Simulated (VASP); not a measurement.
# Cu: workfunction calculation (part 1 of 2)

System: Cu (slab, 5 atoms in the cell).
Method: Kohn-Sham DFT of a periodic cell, PBE, VASP PAW PBE potentials, recommended, no spin polarisation (VASP 6.6.1).

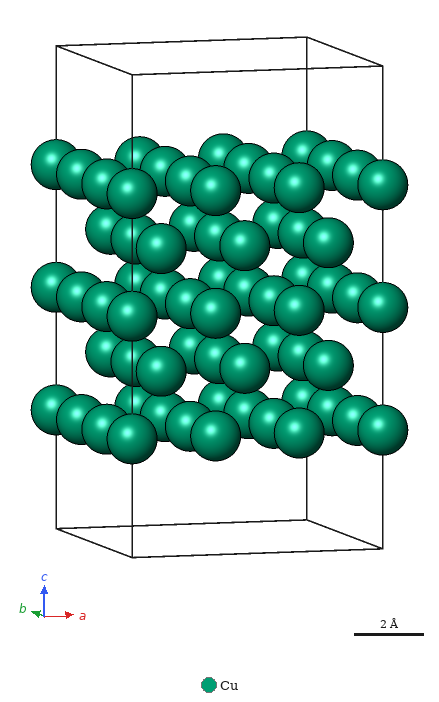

**Figure 1.** The structure as given in the input (spheres-only view of the 3 × 3 repeat of the cell, with the vacuum cut short, seen slightly off an axis).

Summary

```tsv
quantity	value
outcome	converged
electrons treated	55
free energy	−17.4588 eV
Fermi energy of the self-consistent step	0.685 eV
gap on the k-point mesh	none (metallic)
largest force (length of the vector)	0.231 eV/Å
hardware	1 thread of AMD EPYC 7571, 176 GiB of memory available, shared host
wall time	8 min
peak memory	0.24 GiB
```

INCAR
```
SYSTEM = Cu
ALGO = Normal
EDIFF = 1E-6
ENCUT = 520
GGA = PE
ISIF = 2
ISMEAR = 0
LASPH = .TRUE.
LCHARG = .TRUE.
LELF = .TRUE.
LREAL = .FALSE.
LVACPOTAV = .TRUE.
LVHAR = .TRUE.
LWAVE = .FALSE.
NELM = 60
PREC = Accurate
SIGMA = 0.1
```

KPOINTS
```
k-points
0
G
  12 12 1
  0 0 0
```

POSCAR
```
Cu
1.0
    2.5561910140      0.0000000000      0.0000000000
    0.0000000000      2.5561910140      0.0000000000
    0.0000000000      0.0000000000     21.2300000000
Cu
5
Direct
    0.0000000000      0.0000000000      0.3297220914
    0.5000000000      0.5000000000      0.4148610457
    0.0000000000      0.0000000000      0.5000000000
    0.5000000000      0.5000000000      0.5851389543
    0.0000000000      0.0000000000      0.6702779086
```

Launch command:
```bash
cat potpaw_PBE.64/Cu/POTCAR > POTCAR
mpirun -np 1 vasp_std > vasp.out
```

OSZICAR
```
N       E                     dE             d eps       ncg     rms          rms(c)
DAV:   1     0.462851154270E+03    0.46285E+03   -0.24434E+04  1849   0.221E+03
DAV:   2     0.234944026318E+02   -0.43936E+03   -0.42923E+03  1848   0.416E+02
DAV:   3    -0.197674454175E+02   -0.43262E+02   -0.41178E+02  1958   0.188E+02
DAV:   4    -0.213914440989E+02   -0.16240E+01   -0.15645E+01  2131   0.435E+01
DAV:   5    -0.214405221897E+02   -0.49078E-01   -0.48901E-01  2174   0.593E+00    0.162E+01
DAV:   6    -0.193310347409E+02    0.21095E+01   -0.49365E+01  2132   0.128E+02    0.870E+00
DAV:   7    -0.174570212534E+02    0.18740E+01   -0.93994E+00  2293   0.727E+01    0.219E+00
DAV:   8    -0.174838682066E+02   -0.26847E-01   -0.16395E+00  2194   0.404E+01    0.106E+00
DAV:   9    -0.174888913306E+02   -0.50231E-02   -0.38815E-01  2204   0.105E+01    0.129E+00
DAV:  10    -0.174628411752E+02    0.26050E-01   -0.18109E-01  2234   0.759E+00    0.433E-01
DAV:  11    -0.174623376500E+02    0.50353E-03   -0.15973E-02  2267   0.389E+00    0.410E-01
DAV:  12    -0.174593920760E+02    0.29456E-02   -0.72488E-03  2208   0.179E+00    0.160E-01
DAV:  13    -0.174587674263E+02    0.62465E-03   -0.30260E-03  2127   0.771E-01    0.379E-02
DAV:  14    -0.174587063465E+02    0.61080E-04   -0.94355E-04  2242   0.399E-01    0.634E-02
DAV:  15    -0.174586449820E+02    0.61365E-04   -0.84576E-04  2050   0.517E-01    0.347E-02
DAV:  16    -0.174586305333E+02    0.14449E-04   -0.79764E-05  2085   0.166E-01    0.123E-02
DAV:  17    -0.174586635379E+02   -0.33005E-04   -0.14499E-05  1990   0.704E-02    0.564E-03
DAV:  18    -0.174586922079E+02   -0.28670E-04   -0.12940E-05  2078   0.734E-02    0.416E-03
DAV:  19    -0.174587207172E+02   -0.28509E-04   -0.49546E-06  1638   0.552E-02    0.386E-03
DAV:  20    -0.174587452832E+02   -0.24566E-04   -0.42720E-06  1783   0.497E-02    0.246E-03
DAV:  21    -0.174587499168E+02   -0.46336E-05   -0.53059E-07  1195   0.165E-02    0.784E-04
DAV:  22    -0.174587519525E+02   -0.20357E-05   -0.18187E-07  1199   0.793E-03    0.384E-04
DAV:  23    -0.174587522440E+02   -0.29145E-06   -0.74488E-08  1103   0.446E-03
   1 F= -.17458752E+02 E0= -.17455125E+02  d E =-.725406E-02
```

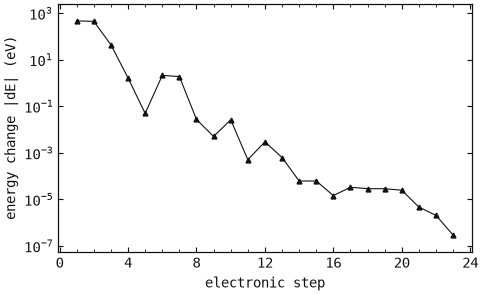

**Figure 2.** Convergence of the self-consistent field: energy change |dE| against the electronic step. It takes 23 electronic steps. The density is held fixed in the first few steps, and dE rises again when its update begins.

Parts of OUTCAR
```
SYSTEM = Cu
   EDIFF = 1E-6
   ENCUT = 520
   GGA = PE
   ISIF = 2
   ISMEAR = 0
   LASPH = .TRUE.
   LREAL = .FALSE.
   NELM = 60
   PREC = Accurate

 ion  position               nearest neighbor table
   1  0.000  0.000  0.330-   2 2.56   2 2.56   2 2.56   2 2.56
   2  0.500  0.500  0.415-   1 2.56   3 2.56   1 2.56   3 2.56   1 2.56   3 2.56   1 2.56   3 2.56

   3  0.000  0.000  0.500-   2 2.56   4 2.56   2 2.56   4 2.56   2 2.56   4 2.56   2 2.56   4 2.56

   4  0.500  0.500  0.585-   3 2.56   5 2.56   3 2.56   5 2.56   3 2.56   5 2.56   3 2.56   5 2.56

   5  0.000  0.000  0.670-   4 2.56   4 2.56   4 2.56   4 2.56

  LATTYP: Found a simple tetragonal cell.
 ALAT       =     2.5561910140
 C/A-ratio  =     8.3053261215

  Lattice vectors:

 A1 = (   2.5561910140,   0.0000000000,   0.0000000000)
 A2 = (   0.0000000000,   2.5561910140,   0.0000000000)
 A3 = (   0.0000000000,   0.0000000000,  21.2300000000)

Analysis of symmetry for initial positions (statically):
=====================================================================
 Subroutine PRICEL returns:
 Original cell was already a primitive cell.

 Routine SETGRP: Setting up the symmetry group for a
 simple tetragonal supercell.

 Subroutine GETGRP returns: Found 16 space group operations
 (whereof 16 operations were pure point group operations)
 out of a pool of 16 trial point group operations.

The static configuration has the point symmetry D_4h.

Analysis of symmetry for dynamics (positions and initial velocities):
=====================================================================
 Subroutine PRICEL returns:
 Original cell was already a primitive cell.

 Routine SETGRP: Setting up the symmetry group for a
 simple tetragonal supercell.

 Subroutine GETGRP returns: Found 16 space group operations
 (whereof 16 operations were pure point group operations)
 out of a pool of 16 trial point group operations.

The dynamic configuration has the point symmetry D_4h.

 Subroutine INISYM returns: Found 16 space group operations
 (whereof 16 operations are pure point group operations),
 and found     1 'primitive' translations

----------------------------------------------------------------------------------------

                                     Primitive cell

  volume of cell :     138.7192

  direct lattice vectors                    reciprocal lattice vectors
     2.556191014  0.000000000  0.000000000     0.391207071  0.000000000  0.000000000
     0.000000000  2.556191014  0.000000000     0.000000000  0.391207071  0.000000000
     0.000000000  0.000000000 21.230000000     0.000000000  0.000000000  0.047103156

  length of vectors
     2.556191014  2.556191014 21.230000000     0.391207071  0.391207071  0.047103156

  position of ions in fractional coordinates (direct lattice)
     0.000000000  0.000000000  0.329722091
     0.500000000  0.500000000  0.414861046
     0.000000000  0.000000000  0.500000000
     0.500000000  0.500000000  0.585138954
     0.000000000  0.000000000  0.670277909

  ion indices of the primitive-cell ions
   primitive index   ion index
                 1           1
                 2           2
                 3           3
                 4           4
                 5           5

----------------------------------------------------------------------------------------

 KPOINTS: k-points

Automatic generation of k-mesh.
 Grid dimensions read from file:
 generate k-points for:   12   12    1

 Generating k-lattice:

  Cartesian coordinates                     Fractional coordinates (reciprocal lattice)
     0.032600589  0.000000000  0.000000000     0.083333333  0.000000000  0.000000000
     0.000000000  0.032600589  0.000000000     0.000000000  0.083333333  0.000000000
     0.000000000  0.000000000  0.047103156     0.000000000  0.000000000  1.000000000

  Length of vectors
     0.032600589  0.032600589  0.047103156

  Shift w.r.t. Gamma in fractional coordinates (k-lattice)
     0.000000000  0.000000000  0.000000000

 Subroutine IBZKPT returns following result:
 ===========================================

 Found     28 irreducible k-points:

 Following reciprocal coordinates:
            Coordinates               Weight
  0.000000  0.000000  0.000000      1.000000
  0.083333  0.000000  0.000000      4.000000
  0.166667  0.000000  0.000000      4.000000
  0.250000  0.000000  0.000000      4.000000
  0.333333  0.000000  0.000000      4.000000
  0.416667  0.000000  0.000000      4.000000
  0.500000  0.000000  0.000000      2.000000
  0.083333  0.083333  0.000000      4.000000
  0.166667  0.083333  0.000000      8.000000
  0.250000  0.083333  0.000000      8.000000
  0.333333  0.083333  0.000000      8.000000
  0.416667  0.083333  0.000000      8.000000
  0.500000  0.083333  0.000000      4.000000
  0.166667  0.166667  0.000000      4.000000
  0.250000  0.166667  0.000000      8.000000
  0.333333  0.166667  0.000000      8.000000
  0.416667  0.166667  0.000000      8.000000
  0.500000  0.166667  0.000000      4.000000
  0.250000  0.250000  0.000000      4.000000
  0.333333  0.250000  0.000000      8.000000
  0.416667  0.250000  0.000000      8.000000
  0.500000  0.250000  0.000000      4.000000
  0.333333  0.333333  0.000000      4.000000
  0.416667  0.333333  0.000000      8.000000
 [... further k-points ...]
   k-points           NKPTS =     28   k-points in BZ     NKDIM =     28   number of bands    NBANDS=     33
   number of dos      NEDOS =    301   number of ions     NIONS =      5
   total plane-waves  NPLWV =  64000
   dimension x,y,z NGX =    20 NGY =   20 NGZ =  160
   dimension x,y,z NGXF=    40 NGYF=   40 NGZF=  320
   ions per type =               5
   NGX,Y,Z   is equivalent  to a cutoff of  13.01, 13.01, 12.53 a.u.
   NGXF,Y,Z  is equivalent  to a cutoff of  26.01, 26.01, 25.06 a.u.
 SYSTEM =  Cu
   PREC   = accura    normal or accurate (medium, high low for compatibility)
   ISTART =      0    job   : 0-new  1-cont  2-samecut
   ICHARG =      2    charge: 1-file 2-atom 10-const
   ISPIN  =      1    spin polarized calculation?
   LNONCOLLINEAR =      F non collinear calculations
   LSORBIT =      F    spin-orbit coupling
   LASPH  =      T    aspherical Exc in radial PAW
   ENCUT  =  520.0 eV  38.22 Ry    6.18 a.u.   4.75  4.75 39.47*2*pi/ulx,y,z
   NELM   =     60;   NELMIN=  2; NELMDL= -5     # of ELM steps
   EDIFF  = 0.1E-05   stopping-criterion for ELM
   LREAL  =      F    real-space projection
   EDIFFG = 0.1E-04   stopping-criterion for IOM
   NSW    =      0    number of steps for IOM
   IBRION =     -1    ionic relax: 0-MD 1-quasi-New 2-CG
   NFREE  =      0    steps in history (QN), initial steepest desc. (CG)
   ISIF   =      2    stress and relaxation
   ISYM   =      2    0-nonsym 1-usesym 2-fastsym
   POTIM  = 0.5000    time-step for ionic-motion
   TEBEG  =    0.0;   TEEND  =   0.0 temperature during run
   PSTRESS=    0.0 pullay stress
   NELECT =      55.0000    total number of electrons
   NUPDOWN=      -1.0000    fix difference up-down
   EMIN   =  10.00;   EMAX   =-10.00  energy-range for DOS
   EFERMI =   0.00;   METHOD = LEGACY
   ISMEAR =     0;   SIGMA  =   0.10  broadening in eV -4-tet -1-fermi 0-gaus
   EFERMI_NEDOS =   21; number of points for ismear=-14 and -15
   IALGO  =     38    algorithm
   IMIX   =      4    mixing-type and parameters
     AMIX     =   0.40;   BMIX     =  1.00
     AMIX_MAG =   1.60;   BMIX_MAG =  1.00
  volume/ion in A,a.u.               =      27.74       187.22
  Fermi-wavevector in a.u.,A,eV,Ry     =   1.202680  2.272736 19.680009  1.446440
  Thomas-Fermi vector in A             =   2.338455
   LORBIT       =      0    0 simple, 1 ext, 2 COOP (PROOUT), +10 PAW based schemes
   GGA     = PE    functional components
   LHFCALC =     F    Hartree Fock is set to
   AEXX    =    0.0000 exact exchange contribution
   IVDW    =     0    specifies the selected vdW correction
   LEPSILON=     F    determine dielectric tensor
   LRPA    =     F    only Hartree local field effects (RPA)
 non-spin polarized calculation
 Gauss-broadening in eV      SIGMA  =   0.10
  energy-cutoff  :      520.00
  volume of cell :      138.72
 maximum number of plane-waves:      3756
 NGX is ok and might be reduce to    20
   NGX =  9   NGY =  9   NGZ = 79

 number of electron      54.9999901 magnetization

 Free energy of the ion-electron system (eV)
  ---------------------------------------------------
  ext. energy  EPLUGINS =         0.00000000
  ---------------------------------------------------
  free energy    TOTEN  =       -17.45875224 eV

  energy without entropy =      -17.45149819  energy(sigma->0) =      -17.45512521
```
